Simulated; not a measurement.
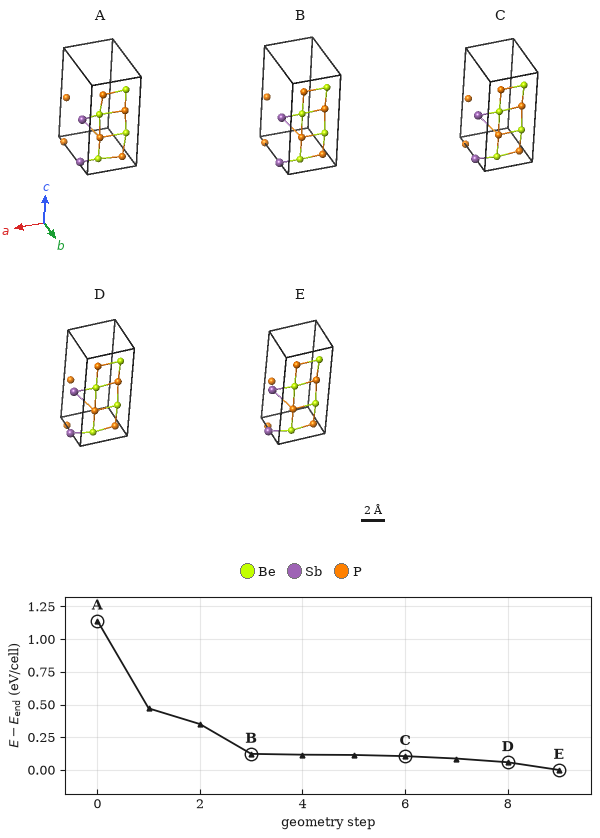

Frames of a relaxation of solid Be$_{2}$SbP$_{3}$ (a generated structure, set up in P1) (coarse preliminary run), marked on the history of the run. The picture is a ball-and-stick view of the cell of the calculation, seen from a free direction.

Computed with DFT PBE, scalar-relativistic, plane waves, PAW. Set-up: plane-wave cutoff 420 eV; k-point mesh 6 × 4 × 4; occupations gaussian; smearing width 0.2 eV; no spin polarisation; cell and atoms relaxed; force threshold 0.025 eV/Å; at most 60 steps.

Question: What happens along the run?

Answer: The run was cut off at its time limit before the relaxation converged, so the last structure is only a point on the way. After 9 geometry steps the energy has fallen by 1.142 eV per cell of the calculation. Largest force component: 1.5 eV/Å at the start, 0.3 eV/Å at the end. The pressure goes from 0.60 to 0.34 GPa. A Sb atom moves most relative to the cell: 0.68 Å roughly along [3 −1 1]. Largest moves by element: Sb 0.68 Å, P 0.57 Å, Be 0.22 Å. The drawn cell changes as follows: a 4.710 → 4.638 Å (−1.5 %), b 7.859 → 6.715 Å (−14.6 %), c 9.084 → 9.220 Å (+1.5 %), α 88.6° → 78.7°, β 92.9° → 93.1°, γ 88.6° → 78.2°; the volume changes by −18.3 %. Among the contacts that change: P–Sb 2.997 → 2.608 Å, Be–P 2.458 → 2.204 Å, Be–P 2.439 → 2.193 Å, Be–Sb 2.404 → 2.642 Å. Among the angles between lasting bonds that change: Be–P–P 108.1° → 122.7°, Sb–Be–P 74.0° → 61.3°, P–Be–P 114.9° → 126.9°. The space group stays P1 (No. 1). From step 0 to 3: a Sb atom moves most (0.27 Å), volume −1.6 %, energy −1.019 eV per cell of the calculation. From step 3 to 6: a Sb atom moves most (0.22 Å), volume −5.1 %, energy −17.3 meV per cell of the calculation. From step 6 to 8: a Sb atom moves most (0.29 Å), volume −7.6 %, energy −46.8 meV per cell of the calculation. From step 8 to 9: a Sb atom moves most (0.14 Å), volume −5.3 %, energy −58.9 meV per cell of the calculation.

```
step  E − E(0), meV/atom  largest force component, eV/Å  pressure, GPa  volume, Å³/atom
   0                0.00                         1.4528           0.60           27.967
   1              -55.89                         0.9804           0.32           27.624
   2              -65.90                         1.7059           1.66           27.373
   3              -84.90                         0.0857           0.11           27.525
   4              -85.42                         0.0446          -0.01           27.205
   5              -85.59                         0.0193           0.00           26.996
   6              -86.34                         0.0869           0.08           26.112
   7              -87.88                         0.1771           0.22           25.174
   8              -90.24                         0.3336           0.39           24.130
   9              -95.15                         0.3039           0.34           22.857
```

Timing: the PBE cell relaxation behind this (12 atoms in its input) was stopped at its time limit after 6.5 min of wall time on one thread of Intel Xeon 6975P-C (Granite Rapids), with a peak memory of 1.1 GiB. The command was `dft run input.yaml --threads 1 --pin off --max-ram 2560MiB --backend cpu --events-out ev --progress --plain --runs-dir out`. The host was shared, so the time is rough. The program was a development build.
